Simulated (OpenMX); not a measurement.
**Hf₂Pd₂Se₂Br₂O₃: 6 runs along one coordinate**

System: Hf₂Pd₂Se₂Br₂O₃ (Cm, 11 atoms in the cell).
Method: Kohn-Sham DFT of a periodic cell, LDA, OpenMX 2013 LDA set, no spin polarisation (OpenMX 3.8.5).

The 6 runs differ only in the geometry, by an even scaling of the cell at fixed fractional positions. The structure was built on a prototype by a generator; it need not be a known phase.

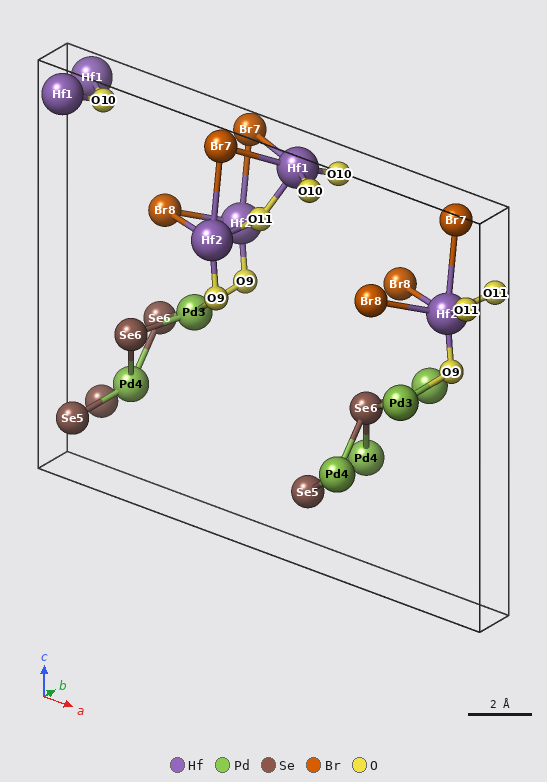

Figure 1. The structure of run 4 (ball-and-stick view of the cell 2 times as large as that of the calculation, set on its symmetry axes, seen slightly off an axis; atoms are numbered from 1 in the order of the input).

### Input of run 4
```
System.CurrrentDirectory             ./
System.Name                          Hf2Pd2Se2Br2O3
DATA.PATH                            ./DFT_DATA13
level.of.stdout                      1
level.of.fileout                     0
Species.Number                       5
<Definition.of.Atomic.Species
  Hf  Hf7.0-s3p2d2f1         Hf_CA13
  Pd  Pd7.0-s3p2d2           Pd_CA13
  Se  Se7.0-s3p2d2           Se_CA13
  Br  Br7.0-s3p2d2           Br_CA13
  O   O6.0-s2p2d1            O_CA13
Definition.of.Atomic.Species>

Atoms.Number                         11
Atoms.SpeciesAndCoordinates.Unit     FRAC
<Atoms.SpeciesAndCoordinates
    1  Hf    0.9451400000    0.9451400000    0.0614400000   6.000  6.000
    2  Hf    0.6062800000    0.6062800000    0.2830900000   6.000  6.000
    3  Pd    0.1792000000    0.1792000000    0.5096400000   8.000  8.000
    4  Pd    0.3228600000    0.3228600000    0.7430700000   8.000  8.000
    5  Se    0.9223200000    0.9223200000    0.8456600000   3.000  3.000
    6  Se    0.7899100000    0.7899100000    0.5880000000   3.000  3.000
    7  Br    0.5864500000    0.5864500000    0.0452000000   3.500  3.500
    8  Br    0.2460400000    0.2460400000    0.2865100000   3.500  3.500
    9  O     0.5970100000    0.5970100000    0.4212700000   3.000  3.000
   10  O     0.3855400000    0.3855400000    0.0730200000   3.000  3.000
   11  O     0.0309400000    0.0309400000    0.2216900000   3.000  3.000
Atoms.SpeciesAndCoordinates>

Atoms.UnitVectors.Unit               Ang
<Atoms.UnitVectors
     7.5866600000   -1.7097100000   -1.1757600000
     7.5866600000    1.7097100000   -1.1757600000
    -2.0244600000    0.0000000000   13.0515500000
Atoms.UnitVectors>

scf.XcType                           LDA
scf.SpinPolarization                 off
scf.ElectronicTemperature            580.226
scf.energycutoff                     400.0
scf.maxIter                          100
scf.EigenvalueSolver                 band
scf.Kgrid                            9 9 3
scf.Mixing.Type                      rmm-diisk
scf.Init.Mixing.Weight               0.05
scf.Min.Mixing.Weight                0.001
scf.Max.Mixing.Weight                0.3
scf.Mixing.History                   25
scf.Mixing.StartPulay                8
scf.criterion                        1.0e-8
scf.stress.tensor                    on
MD.Type                              nomd
Band.dispersion                      on
Band.Nkpath                          10
<Band.kpath
    6   0.000000  0.000000  0.000000    0.500000  0.500000 -1.000000  G Y
    4   0.500000  0.500000 -1.000000    0.368215  0.368215 -1.170875  Y F
    4   0.368215  0.368215 -1.170875    0.500000  0.500000 -0.500000  F L
   10   0.500000  0.500000 -0.500000    0.741155  0.258845 -0.500000  L I
   11   0.258845 -0.258845  0.500000    0.000000  0.000000  0.500000  I1 Z
    6   0.000000  0.000000  0.500000    0.631785  0.631785  0.170875  Z F1
    9   0.500000  0.500000 -1.000000    0.727512  0.272488 -1.000000  Y X1
   11   0.272488 -0.272488  0.000000    0.000000  0.000000  0.000000  X G
   11   0.000000  0.000000  0.000000    0.500000  0.000000 -0.500000  G N
   10   0.500000  0.000000  0.000000    0.000000  0.000000  0.000000  M G
Band.kpath>
```

Command:
```bash
openmx Hf2Pd2Se2Br2O3.dat -nt 1 > Hf2Pd2Se2Br2O3.std
```

Run 2 has the same physical settings and fractional positions; its lattice vectors (Å) are:
```
   7.484125   -1.686603   -1.159869
   7.484125    1.686603   -1.159869
  -1.997099    0.000000   12.875156
```

### Results, with one run withheld

| run | volume per atom (Å³) | free energy per atom, from the lowest run given (meV) | gap on the mesh (eV) |
| --- | --- | --- | --- |
| 1 | 28.238 | 0.00 | 0.67 |
| 2 | 28.839 | ? | ? |
| 3 | 29.440 | 8.51 | 0.63 |
| 4 | 30.040 | 20.75 | 0.62 |
| 5 | 30.641 | 37.59 | 0.60 |
| 6 | 31.242 | 58.48 | 0.58 |

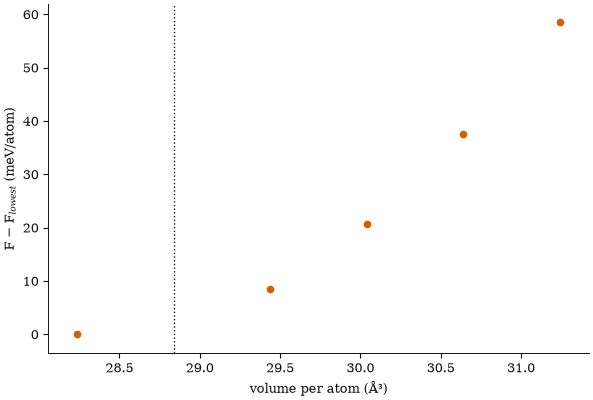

Figure 2. Free energy per atom of the runs given; the dotted line marks run 2.

Estimate the energy of run 2 from the others.

A cubic polynomial in V^(−2/3) (the Birch–Murnaghan form), fitted to the 5 runs given, misses them by at most 0.01 meV per atom. With x = V^(−2/3) − 0.10383 Å⁻², it reads F = 17.23 − 9681.6 x + 1.3292e+06 x² + 3.4238e+06 x³ (meV per atom). At run 2 it gives 1.37 meV per atom, and the run itself gives 1.37. The fit has its minimum at 28.403 Å³ per atom, where V d²F/dV² gives 79 GPa. Cell shape and fractional positions are held, so this is the stiffness under even scaling; the relaxed bulk modulus wasn't computed and can be far lower in a crystal of layers, chains or molecules like this one. The gap on the mesh goes, without turning, from 0.67 eV in run 1 to 0.58 eV in run 6; run 2 has 0.65 eV. These are gaps of this functional on this mesh, which can miss the band edges; they aren't the measured gap.

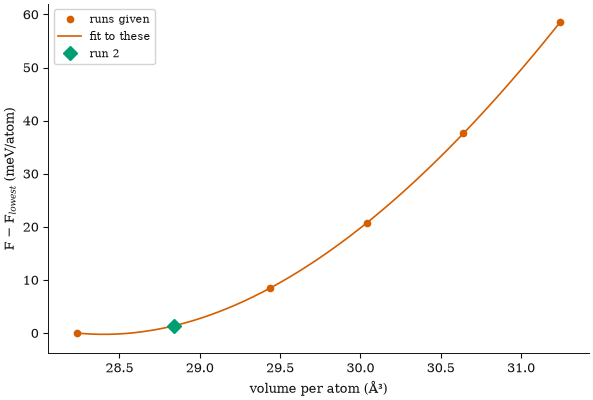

Figure 3. The fit and the withheld run.

### Some lines of the output (run 2)
```
[...]
  Cell_Volume =   2140.747247733339 (Bohr^3)
        Total energy (Hartree) at MD = 1
   kloop=0
   kloop=1
   kloop=121
```

Notes: Spin–orbit coupling is left out, which matters for Hf. With a small basis of atomic orbitals these values can differ much from converged plane-wave results.

Wall-clock times with 11 atoms in the input: LDA band structure, 12 min; LDA single point (5 runs), 12 to 14 min each. They ran on one thread of Intel Xeon Platinum 8375C (Ice Lake). Each time covers all that its run computed. The hosts were shared with other jobs.
